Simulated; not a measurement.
**Single-point calculation, with input and output: Sb**

- system: Sb (P6₃/mmc, 2 atoms in the cell)
- method: DFT, PBEsol, plane waves, PAW, no spin polarisation

Some settings of this run were made unusual or wrong on purpose.

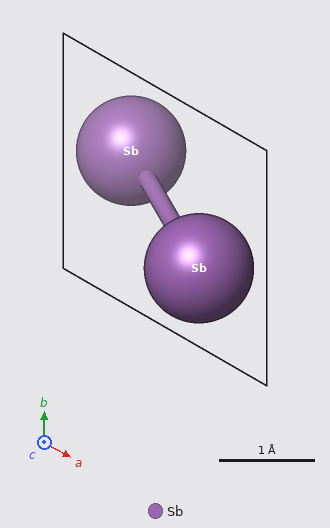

The input geometry (ball-and-stick view of the cell of the calculation, along the c axis). An atom can appear more than once, as a periodic image. Near neighbours in the periodic cell (some may lie outside the picture): Sb has 12 Sb at 2.43 to 2.48 Å.

### Outcome

```csv
quantity,value
outcome,converged
space group (tolerance 0.01 Å),P6₃/mmc (194)
electrons treated,30
free energy,−12772.2245 eV
Fermi energy,44.254 eV
pressure,365.07 GPa
largest force (length of the vector),under 0.001 eV/Å
hardware,"1 thread of Arm Neoverse V2, 112 GiB of memory available, shared host"
peak memory,0.23 GiB
```

### Diagnosis

A setting was made wrong on purpose: one k-point for a small cell (`kpoints.mp_grid.grid`). One point cannot sample the zone of a small cell. The run converged all the same; its numbers are those of the faulty input and shouldn't be used. Warnings of the run: the cutoff is below the recommended one.

### Input
```yaml
crystal:
  lattice:
    - [2.4750484877, 0.0, 0.0]
    - [-1.2375242438, 2.1434548659, 0.0]
    - [0.0, 0.0, 3.9396567784]
  atoms:
    - { symbol: Sb, position: [0.3333333333, 0.6666666667, 0.25] }
    - { symbol: Sb, position: [0.6666666667, 0.3333333333, 0.75] }
kpoints:
  mp_grid: { grid: [1, 1, 1] }
scf:
  occupations: { method: fermi_dirac, width: 0.1 }
  max_iter: 60
hamiltonian:
  xc: pbesol
  pseudopotentials: { kind: paw }
output:
  forces: true
  stress: true
  eigenvalues: true
basis:
  ecutwfc: 250
```

Launch command:
```bash
dft run input.yaml --threads 1 --pin off --max-ram 2048MiB --backend cpu --events-out ev --progress --plain --runs-dir out
```

### Output
```
Warning: basis.ecutwfc = 250 eV is below the records' recommended 420 eV, and the density's cutoff is lower with it unless basis.ecutrho_ratio is high enough to keep the records' density cutoff: compare with a run at a higher cutoff
Engine: dft, aarch64-unknown-linux-gnu
Pseudopotentials: kind: paw
Pseudopotential: Sb, paw, valence charge 15, recommended cutoff 420 eV (normal), Sb.paw
Functional definition: PBEsol
  exchange = pbesol_x
  correlation = pbesol_c
Crystal: 2 atoms, lattice volume = 20.900 Å³
Basis set: ecut = 250 eV, 185 PW (Γ), exchange–correlation on 30×30×48 points (8 copies of the dense FFT grid, shifted against one another)
Bands: 19, of which v1, the nominal top of the filled ones, is band 15 counted from 1 (14 counted from 0)
Symmetry: 24 space group operations
Space group: P63/mmc (ITA 194), of the structure as read, at distance tolerance 2.8e-5 Å
k-points: 1
Non-local potential: Sb, projectors of the file, l = 0: 2, l = 1: 2, l = 2: 2, l = 3: 2
PAW form: soft (Blöchl's): semilocal exchange-correlation on the pseudo side does not see the compensation charge
PAW frozen core: Sb, regenerated for the run's functional, and the local potential with it (the file was generated under x = pbe(κ = 0.804, μ = 0.2195149727645171), c = pbe(β = 0.06672455060314922))
PAW one-centre angular grid: Sb, 590 points (default); XC on 64 Gauss nodes
Initial density: superposition of atomic densities (neutral atoms: chi_scale 0, normalization atom), corrected by the library's trained network
Initial wavefunctions: pseudopotential atomic-orbital guess
Functional: x = pbesol(κ = 0.804, μ = 0.12345679012345678), c = pbesol(β = 0.046)
SCF iter   1: F=—  HF=-12772.588512 eV  |F-HF|=—  |Δ(HF+E_count)|=         —  Δρ=1.40e-1  dr2=1.33e0  ethr=1.77e-3  ⟨swp⟩=7.0  Hψ=115  notcnv=0
preconditioner: auto → none  [insulator: Δε(μ)=1.775 eV  Ē_g=35.337 eV  σ=0.100 eV  W_gap=0.50  n_scr=2 (ndim 8)  ℏωp=44.5 eV  f_vac=0.000  D(μ)=10.20/eV (n_scr^D=298)  ε∞_Penn≈2.6]
SCF iter   2: F=—  HF=-12772.232034 eV  |F-HF|=—  |Δ(HF+E_count)|=   3.56e-1  Δρ=5.76e-2  dr2=1.93e-1  ethr=1.77e-3  ⟨swp⟩=2.0  Hψ=46  notcnv=0
SCF iter   3: F=—  HF=-12772.223615 eV  |F-HF|=—  |Δ(HF+E_count)|=   8.42e-3  Δρ=1.04e-2  dr2=5.96e-3  ethr=6.43e-4  ⟨swp⟩=1.0  Hψ=19  notcnv=0
SCF iter   4: F=—  HF=-12772.224366 eV  |F-HF|=—  |Δ(HF+E_count)|=   7.51e-4  Δρ=3.63e-4  dr2=8.02e-6  ethr=1.99e-5  ⟨swp⟩=2.0  Hψ=20  notcnv=0
SCF iter   5: F=—  HF=-12772.224519 eV  |F-HF|=—  |Δ(HF+E_count)|=   1.53e-4  Δρ=1.46e-4  dr2=2.17e-6  ethr=2.67e-8  ⟨swp⟩=4.0  Hψ=41  notcnv=0
SCF iter   6: F=—  HF=-12772.224519 eV  |F-HF|=—  |Δ(HF+E_count)|=   5.80e-7  Δρ=5.89e-5  dr2=2.65e-7  ethr=7.23e-9  ⟨swp⟩=2.0  Hψ=26  notcnv=0
SCF iter   7: F=-12772.224519 eV  HF=-12772.224519 eV  |F-HF|=2.96e-9  |Δ(HF+E_count)|=   1.48e-8  Δρ=6.11e-6  dr2=4.48e-9  ethr=3.33e-10  ⟨swp⟩=13.0  Hψ=97  notcnv=0
SCF 1 converged in 7 iterations: F = -12772.224519 eV  dr2 = 4.48e-9
  greatest PAW one-centre occupation: 1.025 electrons in one spin orbital (limit 2), on the Sb atom at site 1 (counted from 0), in its partial waves of l = 2
```

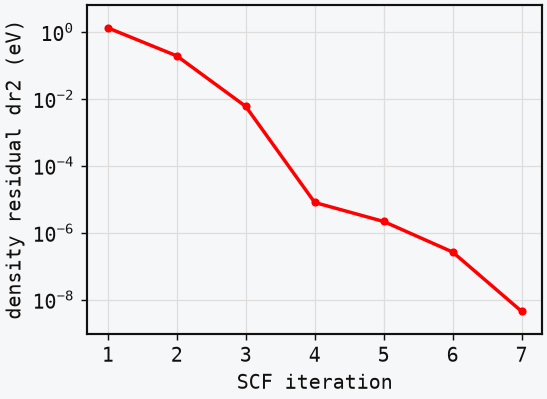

Convergence of the self-consistent field: density residual dr2 against the SCF iteration. The residual falls at every step.

```
SCF converged after 7 iterations
Free energy (F): -12772.224519 eV
Harris-Foulkes:  -12772.224519 eV  (|F-HF|=2.96e-9)
Internal energy: -12771.944834 eV  (E = F + TS)
E sigma→0 (E₀):  -12772.084676 eV
Entropy (-TS):   -0.279685 eV (-139.843 meV/atom)
Fermi energy:    44.254079 eV
--- Per-component energies (eV) ---
  E_band       = 348.023936
  E_kinetic    = 524.303372
  E_local      = -1202.458712  (includes V_loc(G=0)·N_el)
  E_nonlocal   = 727.807772
  E_hartree    = 763.833998
  E_xc         = -305.033158
  E_vxc        = -232.092439  (∫ρ·V_xc dr)
  E_paw        = -9001.451886  (= ΣΔE_a)
  E_vpaw       = -997.205479  (= ΣTr[D̂ρ^β])
  E_aug_tail   = -0.000031  (compensation charges beyond the density's cutoff)
  E_ewald      = -4279.609903
  E_core_change = 0.663714  (= ΣΔE_core)
  E_smearing   = -0.279685  (= −TS)
  E_closure    = 0.000000  (closes the sum)
  Σ components = -12772.224519   (vs F -12772.224519, Δ=0.00e0)
--- Forces (eV/Å), atoms counted from 1 ---
  atom   1  Sb     0.00000000    -0.00000000     0.00000000
  atom   2  Sb    -0.00000000     0.00000000     0.00000000
  max |Σ_I F_I| component: 0.00e0 eV/Å
--- Stress (GPa, compression-positive) ---
      336.442287       0.000000       0.000000
        0.000000     336.442287       0.000000
        0.000000       0.000000     422.326160
  P = ⅓ Tr σ = 365.0702 GPa (3650.702 kbar)
--- Band table (eV) ---
  k-point 0: bands = ["2.3032", "2.8722", "2.9680", "2.9680", "3.0676", "3.0676", "3.2551", "3.2551", "4.0380", "4.0380", "10.5424", "21.0485", "23.6765", "42.6565", "44.2544", "44.2544", "44.8978", "45.3310", "47.5118"]
```

The run behind this (2 atoms in its input) took 0.3 s (wall time) on one thread of Arm Neoverse V2. The machine was shared, so the time is rough. The program was a development build.
